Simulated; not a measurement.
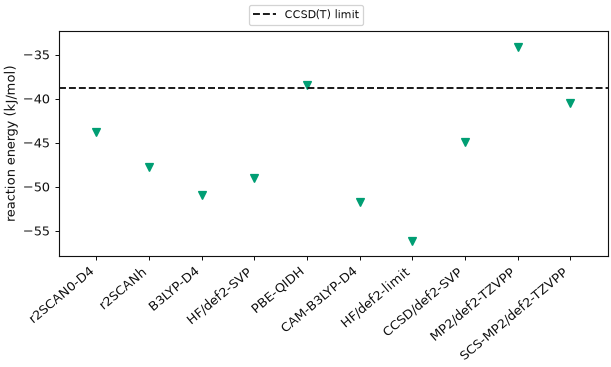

Electronic reaction energy of GeNH₃S ([NH2][Ge][SH]) [singlet] + HF (F) → GeHSF ([F][Ge][SH]) [singlet] + NH₃ (N) (SMILES in brackets) at several levels (functionals in def2-TZVPP unless a basis is named), isolated molecules at PBE0-D4 triple-zeta geometries, minima by their frequencies, no zero-point or thermal terms. The line is frozen-core CCSD(T) at the basis limit (MP2 extrapolated from triple and quadruple zeta, plus CCSD(T) less MP2 in a smaller set). PBE-QIDH holds a correlation term that converges slowly with the basis, so part of the distance to the limit is basis error. No dispersion term is added to r2SCANh and PBE-QIDH. The distance of HF/def2-SVP, CCSD/def2-SVP, MP2/def2-TZVPP and SCS-MP2/def2-TZVPP to the limit includes basis error.

What do zero-point energy and temperature add?

Zero-point change 3.2 kJ/mol; at 298.15 K and 1 bar the CCSD(T) limit plus thermal terms gives an enthalpy of reaction of −36.2 and a free energy of −38.8 kJ/mol (harmonic PBE0-D4 modes, ideal gas).

Which level comes closest to the line (CCSD(T) limit), and which misses most?

Closest PBE-QIDH (−38.5 kJ/mol), against −38.8 kJ/mol; farthest HF/def2-limit (−56.1 kJ/mol).

Known limits of this run: no scalar relativity up to krypton; outer-core shells are correlated without core-valence functions, which makes the correlated values less sure.
